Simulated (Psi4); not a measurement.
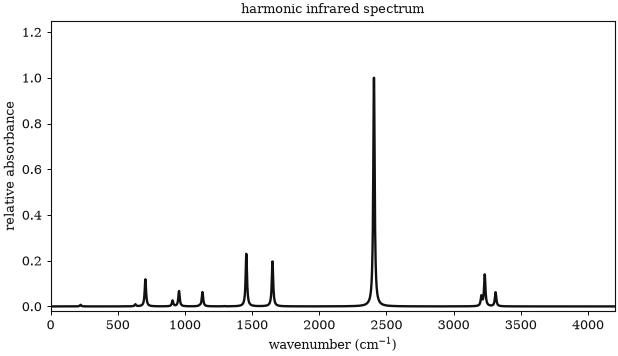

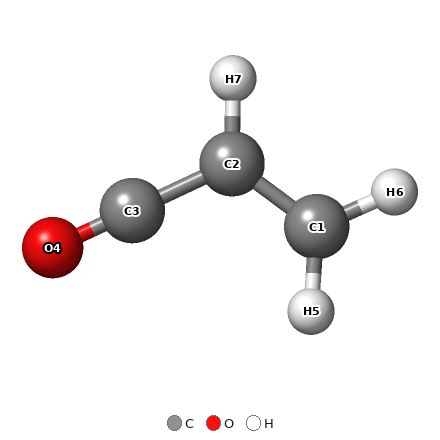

Infrared spectrum of C₃H₃O⁺, SMILES C=CC#[O+]. Unscaled harmonic wavenumbers and double-harmonic intensities, M06-2X/6-31+G(d) with Psi4 1.11, at a geometry relaxed at this level, isolated molecule. Lorentzian lines of 12 cm⁻¹ full width. Close modes add up in the curve.

Which is the highest mode?

3312.8 cm⁻¹ (29.0 km/mol).

Which lines are the most intense?

2407.5 cm⁻¹ (476.9 km/mol), 1457.5 cm⁻¹ (107.1 km/mol) and 1652.2 cm⁻¹ (91.4 km/mol).

Caveats: double-zeta basis.

Run time: the Psi4 run behind this (7 atoms in its input) took 8.8 min on one thread of Intel Xeon Platinum 8259CL (Skylake/Cascade Lake). The host was shared, so the time is rough.
